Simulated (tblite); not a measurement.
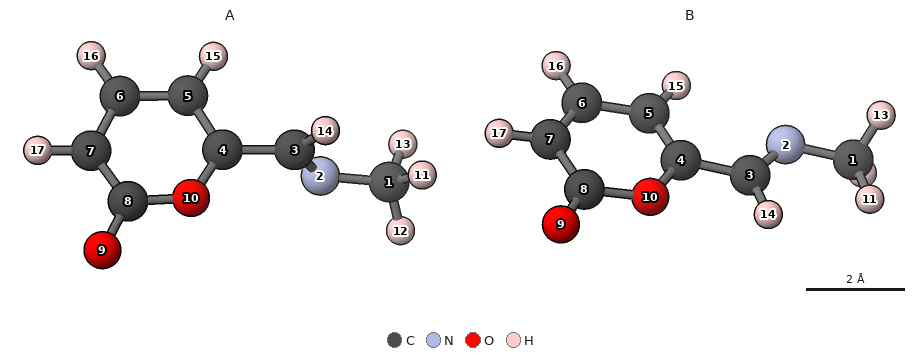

Two geometries of C7H7NO2, drawn at one scale. One is the start of a relaxation, the other its converged end. The picture is a ball-and-stick view, seen at a tilt.

The calculation used tblite 0.8.0, GFN2-xTB geometry optimisation, gas phase. 

### Which of the two is the end point?

Structure B is the relaxed one. H14 moves most after the best rigid fit: 1.79 Å. By element the largest moves are H 1.79 Å, O 0.87 Å, N 0.65 Å, C 0.59 Å. Some distances before and after: C8–O10 1.293 → 1.382 Å, C7–C8 1.370 → 1.448 Å, C4–C5 1.416 → 1.362 Å, C8–O9 1.254 → 1.204 Å. Among the angles between lasting bonds that change: C4–C3–H14 124.0° → 115.1°, C6–C7–H17 115.7° → 122.7°, C3–C4–O10 120.8° → 113.8°. Among other motions, torsion angles change about C3–C4 by about 90°. Over 125 geometry steps the energy falls by 23.1 kcal/mol.

Time and hardware: the GFN2-xTB geometry optimisation behind this (17 atoms in its input) took 0.88 s of wall time on one thread of Arm Neoverse V1, with a peak memory of 0.18 GiB. The host was shared with other jobs.
